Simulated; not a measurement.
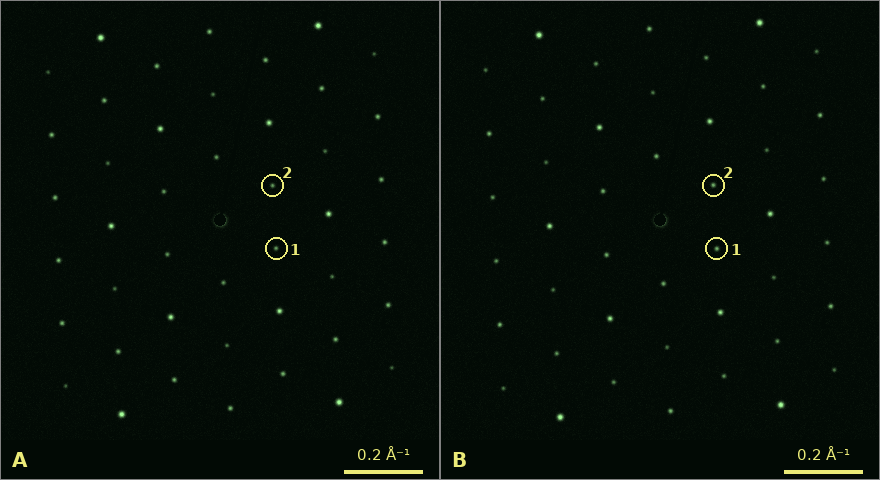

Kinematic electron diffraction patterns (120 kV, B = 0.5 Å², same scale) along [001] of the run's own cell, for the start and the end of one relaxation of LaTaSe3 with DFT, PAW plane waves, r2scan. k mesh 6×6×6. The start is a generated model structure, and the relaxation ends in the nearest stationary point of its symmetry, not necessarily the ground state. Spot 1 is -1 0 0 and spot 2 is 0 -1 0 in both.

Start structure:

```yaml
crystal:
  lattice:
    - [6.97684, 0.00000, 0.00000]
    - [-3.48842, 6.04212, 0.00000]
    - [0.00000, 0.00000, 5.85378]
  atoms:
    - { symbol: La, position: [0.33330, 0.66670, 0.75000] }
    - { symbol: La, position: [0.66660, 0.33330, 0.25000] }
    - { symbol: Se, position: [0.16860, 0.33720, 0.25000] }
    - { symbol: Se, position: [0.83140, 0.16860, 0.75000] }
    - { symbol: Se, position: [0.66280, 0.83140, 0.25000] }
    - { symbol: Se, position: [0.83140, 0.66280, 0.75000] }
    - { symbol: Se, position: [0.16860, 0.83140, 0.25000] }
    - { symbol: Se, position: [0.33720, 0.16860, 0.75000] }
    - { symbol: Ta, position: [0.00000, 0.00000, 0.00000] }
    - { symbol: Ta, position: [0.00000, 0.00000, 0.50000] }
```

Which pattern belongs to the start structure, and which to the relaxed one?

B is the start: its cell gives d(1) = 6.042 Å, d(2) = 6.042 Å and an angle of 60.0°. A is the relaxed structure, with d(1) = 6.131 Å (+1.5 %), d(2) = 6.131 Å (+1.5 %) and 60.0°.

Name reflections whose intensity changes strongly on relaxation.

2 1 0 goes from 8.2 to 17 % of the strongest spot.

What did the relaxation do to the structure and the energy?

The volume changed by -3.1 % to 23.92 Å³ an atom; with the mean shift removed, the atoms moved by up to 0.16 Å relative to the cell; the space group stayed P6_3/mmc (No. 194); the free energy fell by 140 meV an atom. Relaxed cell: a = 7.080 Å, b = 7.080 Å, c = 5.510 Å, α = 90.00°, β = 90.00°, γ = 120.00°.

Timing: the run behind this (10 atoms in its input) took 5.1 min (wall time) on 2 threads of Intel Xeon Platinum 8375C (Ice Lake). Launch command: `dft run input.yaml --threads 2 --pin off --max-ram 3584MiB --backend cpu --events-out ev --progress --plain --runs-dir out`. The host was shared with other jobs. The program was a development build.
